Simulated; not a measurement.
Single-point calculation, with input and output: BH$_{3}$

BH$_{3}$, multiplicity 2, set up with UKS revPBE/6-31G*.

The geometry comes from this level: r2SCAN-D4/def2-TZVP.

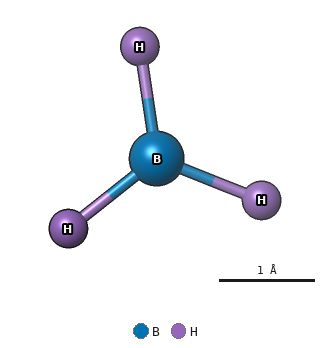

The structure (ball-and-stick view, seen on its broad side).

Input file
```yaml
crystal:
  periodic: [false, false, false]
  atoms:
    - {symbol: B, position_ang: [-0.000006, 0.000002, 0.000043]}
    - {symbol: H, position_ang: [1.191638, -0.031167, 0.015154]}
    - {symbol: H, position_ang: [-0.568680, 1.047589, -0.019586]}
    - {symbol: H, position_ang: [-0.622963, -1.016425, 0.004389]}
basis:
  gaussian: {orbitals: "6-31G*"}
magnetization: {spin_polarized: true, initial_magnetization: 1}
hamiltonian: {xc: {name: revPBE}}
accuracy: high
scf: {omitted_lower_state_checks: [starts]}
output: {forces: true}
```

Run on 2 threads of Intel Xeon @ 2.50GHz, 31 GiB of memory available, shared host.

Run as:
```bash
dft run in.yaml --threads 2 --pin off --events-out ev --progress --plain --max-ram 4352MiB
```

The program's output
```
Error: a molecule whose nuclei and cores have a total charge of 8 cannot have a net charge of 0 together with 1 unpaired electrons
```

What the run reported

| quantity | value |
| --- | --- |
| outcome | refused by the program |

The input was spoiled on purpose: the charge and multiplicity don't fit the number of electrons. The program refused the input: “a molecule whose nuclei and cores have a total charge of 8 cannot have a net charge of 0 together with 1 unpaired electrons”

Run time: the run behind this (4 atoms in its input) lasted 0.05 s of wall time on 2 threads of Intel Xeon Platinum 8259CL. The machine was shared, and the program was a development build.
